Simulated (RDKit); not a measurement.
**UFF run of C3H7BN− (SMILES CC[BH2-]C#N)**

Wanted: the energy of C3H7BN−. 

Program for the calculation: RDKit 2026.09.1.

2 further runs of the same task are left out: 2 set aside as unsound or not needed.

## (1) The structure to begin with

C3H7BN−: 12 atoms, total charge -1, spin state singlet. As SMILES, `CC[BH2-]C#N`. The shape is that of a GFN2-xTB optimisation. This is one conformer, not always the lowest.

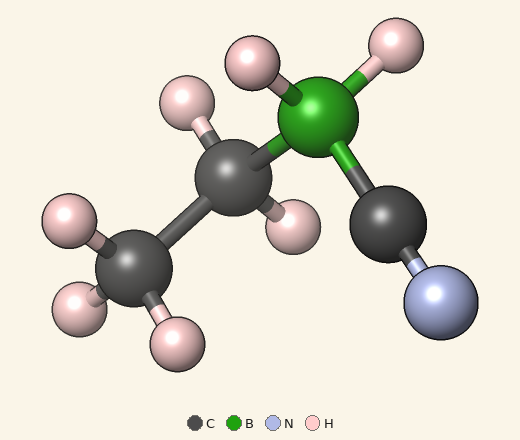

The structure, seen from a chosen angle (carbon dark grey, boron green, nitrogen light blue, hydrogen pink).

## (2) A single-point energy at UFF

Input file mol.sdf:

```

     RDKit          3D

 12 11  0  0  0  0  0  0  0  0999 V2000
   -0.9466    0.4801    0.9915 C   0  0  0  0  0  0  0  0  0  0  0  0
    0.5094    0.1676    0.6589 C   0  0  0  0  0  0  0  0  0  0  0  0
    0.6834   -0.7782   -0.6890 B   0  0  0  0  0  0  0  0  0  0  0  0
    0.0977   -0.0231   -1.9177 C   0  0  0  0  0  0  0  0  0  0  0  0
   -0.3331    0.5242   -2.8425 N   0  0  0  0  0  0  0  0  0  0  0  0
   -1.0488    1.1250    1.8748 H   0  0  0  0  0  0  0  0  0  0  0  0
   -1.4970   -0.4420    1.1818 H   0  0  0  0  0  0  0  0  0  0  0  0
   -1.4211    0.9830    0.1488 H   0  0  0  0  0  0  0  0  0  0  0  0
    0.9647   -0.3265    1.5283 H   0  0  0  0  0  0  0  0  0  0  0  0
    1.0441    1.1183    0.5338 H   0  0  0  0  0  0  0  0  0  0  0  0
    0.0806   -1.8335   -0.5638 H   0  0  0  0  0  0  0  0  0  0  0  0
    1.8666   -0.9948   -0.9049 H   0  0  0  0  0  0  0  0  0  0  0  0
  2  1  1  0
  3  2  1  0
  4  3  1  0
  5  4  3  0
  6  1  1  0
  7  1  1  0
  8  1  1  0
  9  2  1  0
 10  2  1  0
 11  3  1  0
 12  3  1  0
M  CHG  1   3  -1
M  END
$$$$
```

Input file run.py:

```python
# UFF energy with RDKit
import json
import numpy as np
from rdkit import Chem
from rdkit.Chem import AllChem

m = Chem.MolFromMolFile("mol.sdf", removeHs=False)
symbols = [a.GetSymbol() for a in m.GetAtoms()]
start = m.GetConformer().GetPositions().copy()

ff = AllChem.UFFGetMoleculeForceField(m)
e = ff.CalcEnergy()
g = np.array(ff.CalcGrad()).reshape(-1, 3)
print(f"UFF energy {e:.5f} kcal/mol, gradient norm {np.linalg.norm(g):.4f} kcal/mol/angstrom")
json.dump(dict(symbols=symbols, start=start.tolist(), energy=e, gradient=g.tolist()), open("results.json", "w"))
```

On the command line:

```bash
$ python run.py
```

Output:

```text
UFF energy 3.38466 kcal/mol, gradient norm 41.6358 kcal/mol/angstrom
```

Run time: 0.12 s. Hardware: 1 thread of Intel Xeon 6975P-C (Granite Rapids), shared host.

## (3) What came out

Level: UFF.

| quantity | value |
| --- | --- |
| steric energy (arbitrary zero) | 0.00539 Eh |
| largest force on an atom | 0.667 eV/Å |

What this shows: The largest force is 0.67 eV/Å: the shape isn't a stationary point for this species at this level.
